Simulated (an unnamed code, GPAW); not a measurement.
# Na chain with two Fe atoms in line: current against bias, fitted and tested on a withheld row

System: Na chain with two Fe atoms in line, 14 Na and 2 Fe in the cell. Cell as run: a = 9.000, b = 9.000, c = 50.558 Å, angles 90.0, 90.0, 90.0°, 16 atoms.

Method: unnamed-code plane waves; relaxation of the junction with the lead ends held; PAW set soft_1; GPAW LCAO, PAW setups; Landauer transmission from Green's functions with principal layers (ASE), zero bias (GPAW 26.7.0). Settings shared by all rows: DZP basis, PBE, grid spacing 0.18 Å, smearing width 0.1 eV, energies (-2, 2, 0.025) eV, broadening 0.0001 eV, 1×1×2 SCF mesh, 9 k-points along the leads, period 13.2 Å, temperature 300 K, collinear spin, starting moments on Fe, summing to 6 μB. The currents use the zero-bias T(E) throughout, which holds only while the bias is small against the distance to the nearest feature. One magnetic start was tried; another order may lie lower.

Current through one cell, from the zero-bias transmission. not self-consistent under bias; the bias window is split evenly.

Computed values, one withheld:

| bias (V) | current (μA) |
| --- | --- |
| 0.1 | 4.49 |
| 0.2 | 8.77 |
| 0.5 | ? |
| 1 | 39.57 |
| 1.5 | 54.51 |
| 2 | 72.61 |

What current should the row at bias = 0.5 V hold? Fit a suitable law to the other rows.

**Law.** With a transmission fixed at zero bias and a window split evenly, the current is odd in the bias: the first term is the conductance and the next ones follow the change of the transmission across the window. In symbols, I = c1 V + c3 V³ + c5 V⁵, with current in μA.

**Fit.** Least squares on 5 rows gives c1 = 44.1212, c3 = -5.3976 and c5 = 0.86093.

| bias (V) | computed | fit | computed − fit |
| --- | --- | --- | --- |
| 0.1 | 4.49 | 4.407 | 0.083 |
| 0.2 | 8.77 | 8.781 | -0.011 |
| 1 | 39.57 | 39.585 | -0.015 |
| 1.5 | 54.51 | 54.503 | 0.007 |
| 2 | 72.61 | 72.611 | -0.001 |

In this fit the linear term is a conductance of 0.569 G₀ (G₀ = 77.48 μS).

**Prediction.** At bias = 0.5 V the law predicts 21.413 μA. The computed value is 19.81 μA, 1.603 below the prediction (7.5 % of it). The row lies between fitted rows, so this is an interpolation. The miss is 42 times the rms residual of the fit, 0.038.

So the prediction fails: the law follows the fitted rows but not this one.

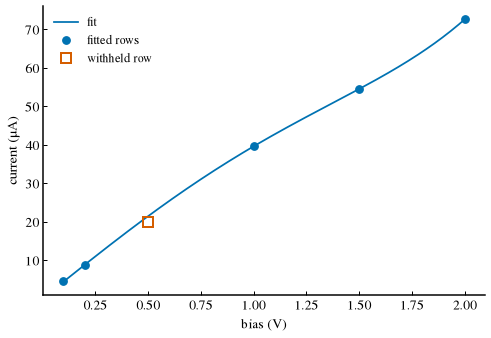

The rows, the fitted law and the withheld row.

Cost of the run (GPAW, transmission, PBE, LCAO, spin-polarised, Na7Fe, 16 atoms, k-mesh 1×1×2, basis dzp, transverse mesh 1×1): 15 min of wall time on 1 thread of Arm Neoverse V1, shared host.

[Hosts, paths, dates, database ids (printed as entryN), source tags and the programs' standing remarks are cut or masked in the printed files.]
